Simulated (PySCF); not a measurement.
# C$_{6}$H$_{6}$SSe (charge −1, doublet): what the fields show

```xyz
14

C     2.2643   -0.2315    0.3991
C     0.9706   -0.4253    0.1300
Se    0.3207   -2.2093   -0.2331
C    -1.4635   -1.4401   -0.5245
C    -1.3685    0.0241   -0.2421
S    -2.8187    0.8733   -0.3535
C    -0.1033    0.5568    0.0734
C     0.1202    1.8879    0.3138
H     2.9669   -1.0494    0.4137
H     2.6548    0.7492    0.6118
H    -2.1778   -1.9477    0.1342
H    -1.7567   -1.6448   -1.5618
H    -0.7006    2.5797    0.2563
H     1.0911    2.2766    0.5605
```

Geometry: GFN2-xTB.

Theory: UKS B3LYP, def2-TZVP-core on Se, pcH-1 on C H S, non-relativistic, mean-field spin-orbit, GIAO (PySCF).

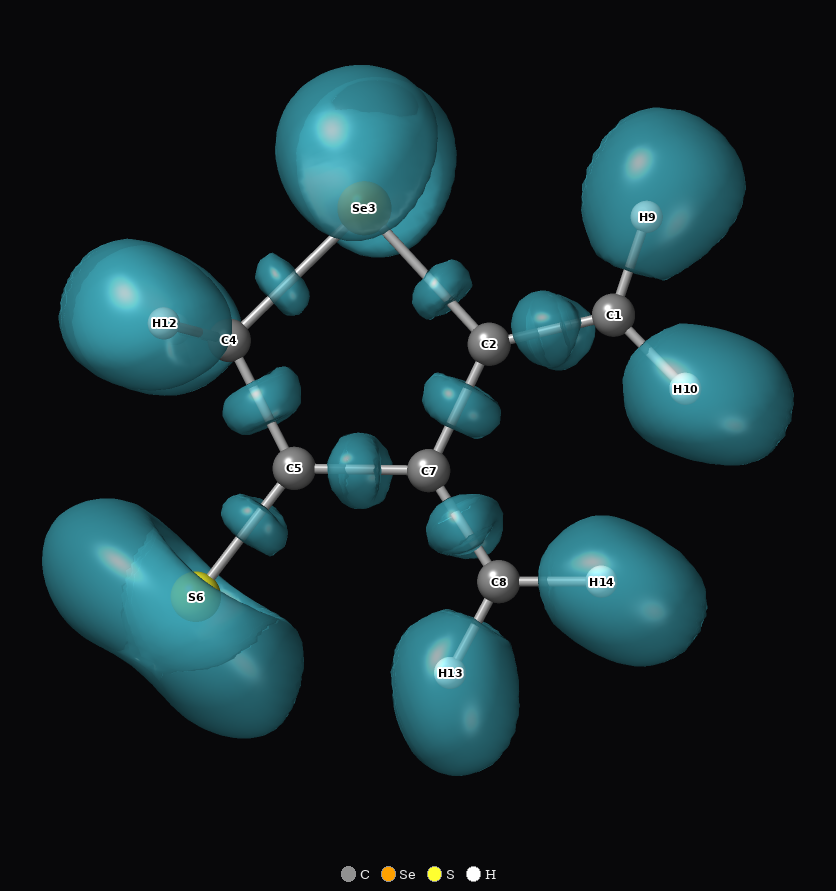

Figure 1. Isosurface of the ELF at 0.8 (cyan), seen across its widest extent. Only the valence region is drawn (cores and ρ < 0.01 e/Å³ removed).

**Describe the localisation domains.**

At this value the surface marks out five regions between bonded C–C atoms (shared pairs), one region between bonded C–S atoms (shared pairs), two regions between bonded C–Se atoms (shared pairs), six regions around hydrogen nuclei, one ring or bowl of non-bonding electrons around S and one region wrapped around Se (its valence shell). Along the contacts the grid gives the following. C–C (1.34 Å): the ELF peaks at about 0.95 between the atoms (a multiple bond). C–S (1.68 Å): the ELF peaks at about 0.90 between the atoms; localised, covalent bonding.

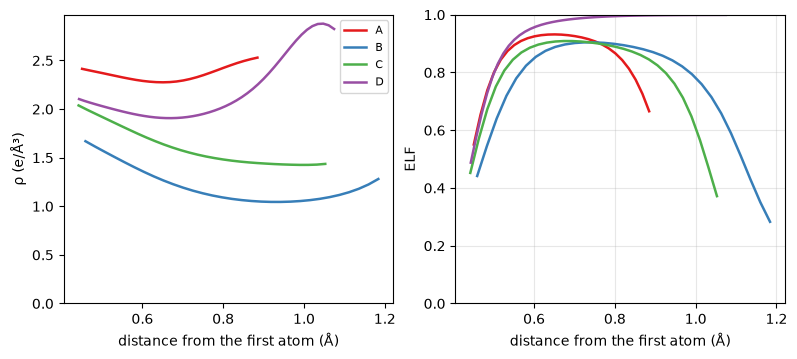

Figure 2. Electron density and ELF along straight lines between neighbouring atoms. The curves leave out the atomic cores.

**Which curve belongs to which contact (C–C, C–H, C–S and C–Se)? The first atom named is at distance zero.**

Curve A: C–C (1.34 Å): the density is about 2.3 e/Å³ at the midpoint; the ELF peaks at about 0.95 between the atoms; a multiple bond. Curve B: C–Se (1.93 Å): ρ at the midpoint is about 1 e/Å³; the ELF peaks at about 0.90 between the atoms (a shared electron pair). Curve C: C–S (1.68 Å): ρ at the midpoint is about 1.5 e/Å³; the ELF peaks at about 0.90 between the atoms: a covalent bond. Curve D: C–H (1.07 Å): the density is about 2 e/Å³ at the midpoint; the ELF climbs to about 1 towards the hydrogen, as it does in any bond to H (a covalent bond by its length).

Run time: the PySCF run behind this (14 atoms in its input) needed 5.3 min on one thread of Arm Neoverse V1, with a peak memory of 1.4 GiB. The host was shared, so the time is rough.
